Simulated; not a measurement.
# Ge5H2 (hydrogen-terminated (110) film, 5 layers): the gap up the ladder of methods, part 2 of 2

Wanted: a ladder of band gaps for Ge5H2 (hydrogen-terminated (110) film, 5 layers), cheapest first.

Density functionals, hybrids and G0W0, plane waves, PAW. Known limits of the many-body steps: not at the basis limit; coarse mesh for a sheet; no spin-orbit coupling.

So far. Step 3 (PBEsol+SOC on the 6×4×1 mesh): The gap stands −0.01 eV against PBEsol. Step 4 (HSE06 on the 6×4×1 mesh): The gap stands +0.72 eV against PBEsol.

In doubt: masses and optical values from hybrid runs of this build are listed as unsure (step 6), which bears on the screening that GW takes from such a start.

## Step 5: G0W0@PBEsol, 4×4×1 mesh, 1475 empty bands, screening to 75 eV, PAW set soft_1 files

Now the one-shot GW correction: screening in the RPA, then the self-energy of the levels asked for. This step takes PAW set soft_1 files.

This step: G0W0 on PBEsol, plane waves, PAW; PAW set soft_1.

The input, input.yaml:

```yaml
crystal:
  lattice:
    - [4.000810168, 0.0, 0.0]
    - [0.0, 5.658, 0.0]
    - [0.0, 0.0, 44.2]
  atoms:
    - { symbol: Ge, position: [0.0, 0.0029421802, 0.4100844888] }
    - { symbol: Ge, position: [0.0, 0.7500327669, 0.4547781632] }
    - { symbol: Ge, position: [0.5, 0.4999672331, 0.4547781632] }
    - { symbol: Ge, position: [0.5, 0.2470578198, 0.4100844888] }
    - { symbol: Ge, position: [0.0, -0.0002244837, 0.5] }
    - { symbol: Ge, position: [0.0, 0.7500327669, 0.5452218368] }
    - { symbol: Ge, position: [0.5, 0.4999672331, 0.5452218368] }
    - { symbol: Ge, position: [0.5, 0.2502244837, 0.5] }
    - { symbol: Ge, position: [0.0, 0.0029421802, 0.5899155112] }
    - { symbol: Ge, position: [0.5, 0.2470578198, 0.5899155112] }
    - { symbol: H, position: [0.0, 0.8436833107, 0.381492143] }
    - { symbol: H, position: [0.5, 0.4063166893, 0.381492143] }
    - { symbol: H, position: [0.0, 0.8436833107, 0.618507857] }
    - { symbol: H, position: [0.5, 0.4063166893, 0.618507857] }
  periodic: [true, true, false]
kpoints:
  mp_grid: { grid: [4, 4, 1] }
hamiltonian:
  xc: pbesol
  pseudopotentials: { kind: paw, paw: { folder: soft_1 }, xc_functional: pbe }
scf:
  occupations: { method: fixed }
  convergence: { dr2_threshold: 1.0e-10 }
gw:
  n_empty_bands: 1475
  ecut_chi: 75.0
  qp_bands: [v4, c4]
  qp_kpoints: band_edges
  screening: { model: contour_deformation }
```

Started as:

```sh
> dft run input.yaml --threads 3 --pin off --max-ram 92160MiB --backend cuda --events-out ev --progress --plain --runs-dir out --devices 1 --max-vram 13GiB
```

Numbers of over 12 decimals in the logs are rounded to 6 here.

Log:

```text
GPUs: using 1 of 1 available (devices: 1).
[...]
GPU FFT provider: cuFFT
GPU libraries: cuBLAS 13.8.2, cuFFT 12.4.0, cuSOLVER 12.3.4
Crystal: 14 atoms, lattice volume = 1000.537 Å³
Basis set: ecut = 420 eV, 19689 PW (Γ)
Bands: 87, of which v1, the nominal top of the filled ones, is band 72 counted from 1 (71 counted from 0)
Symmetry: 8 space group operations
[...]
k-points: 9 of 16
[...]
0    76     -2.4913    -6.4132    -3.5410   -10.1782  0.7530    -2.2655    -2.2674  root
[...]
8    73     -2.9665    -9.6599    -3.4444   -13.5332  0.7444    -2.5307    -2.5377  root
     8    74     -2.9665    -9.6599    -3.4444   -13.5332  0.7444    -2.5307    -2.5377  root
     8    75     -1.2790    -8.6362    -4.1004   -13.2222  0.7305    -0.7827    -0.7934  root
     8    76     -1.2790    -8.6362    -4.1004   -13.2222  0.7305    -0.7827    -0.7934  root
[key lines of the parts left out:]
SCF converged after 12 iterations
Free energy (F): -42596.278973 eV
Fermi energy:    -4.257446 eV
```

It took 1.9 min on 1 × NVIDIA H100 80GB HBM3 (shared by 6 runs) with 3 threads of AMD EPYC 7R13 (Zen 3), shared host; peak memory 9.3 GiB; 2.9 min of CPU time.

This step gave:

* bands summed: 1547
* plane waves in the screening matrix: 1437
* G0W0 gap on the mesh: 1.462 eV
* k of the valence top: 0, 0, 0
* k of the conduction bottom: 0, -0.5, 0
* starting gap on the mesh: 0.6707 eV
* least direct G0W0 gap on the computed points: 1.605 eV

The gap on the mesh goes from 0.67 eV to 1.46 eV, a correction of +0.79 eV. Between the two edge states, bare exchange in place of the xc potential would open the gap by 4.99 eV, and correlation takes back 4.20 eV.

## Step 6: G0W0@HSE06, 4×4×1 mesh, 685 empty bands, screening to 45 eV, PAW set soft_1 files

The same correction from a different start measures what one shot leaves open. Bands and cutoff are not those of the step before, so part of the change comes from them.

This step: G0W0 on HSE06, plane waves, PAW; PAW set soft_1.

Edit input.yaml of step 5 so:

```diff
@@ -24,10 +24,9 @@
 hamiltonian:
-  xc: pbesol
-  pseudopotentials: { kind: paw, paw: { folder: soft_1 }, xc_functional: pbe }
+  xc: hse06
+  pseudopotentials: { kind: paw, paw: { folder: soft_1 } }
 scf:
   occupations: { method: fixed }
-  convergence: { dr2_threshold: 1.0e-10 }
 gw:
-  n_empty_bands: 1475
-  ecut_chi: 75.0
+  n_empty_bands: 685
+  ecut_chi: 45
   qp_bands: [v4, c4]
```

Log:

```text
GPUs: using 1 of 1 available (devices: 1).
[...]
GPU FFT provider: cuFFT
GPU libraries: cuBLAS 13.8.2, cuFFT 12.4.0, cuSOLVER 12.3.4
Crystal: 14 atoms, lattice volume = 1000.537 Å³
Basis set: ecut = 420 eV, 19689 PW (Γ)
Bands: 87, of which v1, the nominal top of the filled ones, is band 72 counted from 1 (71 counted from 0)
Symmetry: 8 space group operations
[...]
k-points: 9 of 16
[...]
0    75     -2.4040    -7.3629    -3.3785   -11.0709  0.7815    -2.0723    -2.0745  root
     0    76     -2.1766    -6.0131    -3.1733    -9.3778  0.7944    -1.9845    -1.9852  root
[...]
8    73     -2.5866    -9.3036    -3.0899   -12.8876  0.7856    -2.0882    -2.0926  root
     8    74     -2.5866    -9.3036    -3.0899   -12.8876  0.7856    -2.0882    -2.0926  root
     8    75     -0.8049    -8.2986    -3.5948   -12.3725  0.7694    -0.3199    -0.3258  root
     8    76     -0.8049    -8.2986    -3.5948   -12.3725  0.7694    -0.3199    -0.3258  root
[key lines of the parts left out:]
Free energy (F): -43021.224339 eV
Fermi energy:    -4.633050 eV
```

Elapsed: 8.9 min, on 1 × NVIDIA H100 80GB HBM3 (shared by 6 runs) with 3 threads; peak memory 5.8 GiB; 12 min of CPU time.

Numbers from this step:

```yaml
bands_summed: 757
plane_waves_in_the_screening_matrix: 683
g0w0_gap_on_the_mesh: 1.843 eV
k_of_the_valence_top: 0, 0, 0
k_of_the_conduction_bottom: 0, 0, 0
starting_gap_on_the_mesh: 1.432 eV
least_direct_g0w0_gap_on_the_computed_points: 1.843 eV
```

Against the run with 4×4×1 mesh, 1475 empty bands, screening to 75 eV, PAW set soft_1 files on PBEsol, the gap moves by +0.38 eV, while the start moved by +0.76 eV.

## Step 7: Gap and cost by level

Times are wall times on 1 × NVIDIA H100 80GB HBM3 (shared by 6 runs) with 3 threads of AMD EPYC 7R13 (Zen 3), shared host, good to a factor of about two. G0W0 rows are gaps on the mesh, lowered by the amount that the mesh misses the start's edges, a rough step that assumes the same correction there, and left as they are where G0W0 moved an edge. Each GW time includes its own self-consistent start, and the row with a band path holds that path's cost.

```
      level   mesh  empty bands, cutoff  gap (eV)  least direct gap (eV)     time
     PBEsol  6×4×1                    -      0.68                   1.02     14 s
 PBEsol+SOC  6×4×1                    -      0.67                   1.00     19 s
      HSE06  6×4×1                    -      1.40                   1.64    2 min
G0W0@PBEsol  4×4×1          1475, 75 eV      1.46                      -  1.9 min
 G0W0@HSE06  4×4×1           685, 45 eV      1.84                      -  8.9 min
```

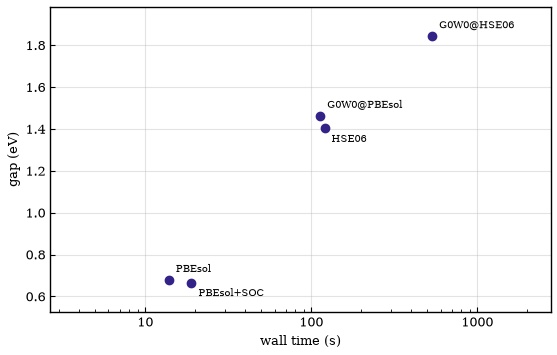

Gap against wall time for each level.

## Step 8: Results

```
PBEsol           : 0.68 eV
PBEsol+SOC       : 0.67 eV
HSE06            : 1.40 eV
G0W0@PBEsol      : 1.46 eV (1547 bands)
G0W0@HSE06       : 1.84 eV (757 bands)
how G0W0 is read : gap on the mesh, lowered by the amount that the mesh misses the start's edges, a rough step that assumes the same correction there
known limits     : not at the basis limit; coarse mesh for a sheet; no spin-orbit coupling
```

The lowest rung within 0.25 eV of G0W0@PBEsol is HSE06 (1.40 eV), though that yardstick moves with the start of G0W0. Of the functionals, HSE06 lies nearest G0W0@PBEsol (−0.06 eV). The G0W0 values span 0.38 eV over their starting points, which themselves span 0.76 eV; the highest and lowest are at different counts of bands, so the spread is not like for like. Spin-orbit coupling changes the PBEsol gap by −0.01 eV; only rows marked SOC hold it. G0W0 puts an edge on another state, which the coupling can shift by another amount. The G0W0 rows differ in bands and cutoff, so their differences hold a basis part of either sign. Bands and cutoff are finite, so the gap is not at the basis limit. The miss can reach some tenths of an eV and take either sign; the mesh is an error of its own. In a film the band edges may be surface states, so its gap need not approach the bulk's. At these cutoffs the gaps of films stand short of the band limit, often by tenths of an eV, while the trend with thickness is less touched. The mesh in the plane is coarse for a sheet; gap and any exciton binding can still move on denser ones.

[Paths, hosts, dates, memory and timing lines, banners, echoed tables and standing remarks are left out of the program output.]

[Logs are printed without paths, hosts, clocks, repeated set-up lines and the standing remarks that a program may print on its own settings, such as how far it seeks lower states.]

[Runs of the session that timed out or met a known fault of the program may be left out.]

[Cells called generated may have been cut or substituted from an entry of the Crystallography Open Database or the Materials Project.]

[Hosts, paths, dates, database ids (printed as entryN), source tags and the programs' standing remarks are cut or masked in the printed files.]
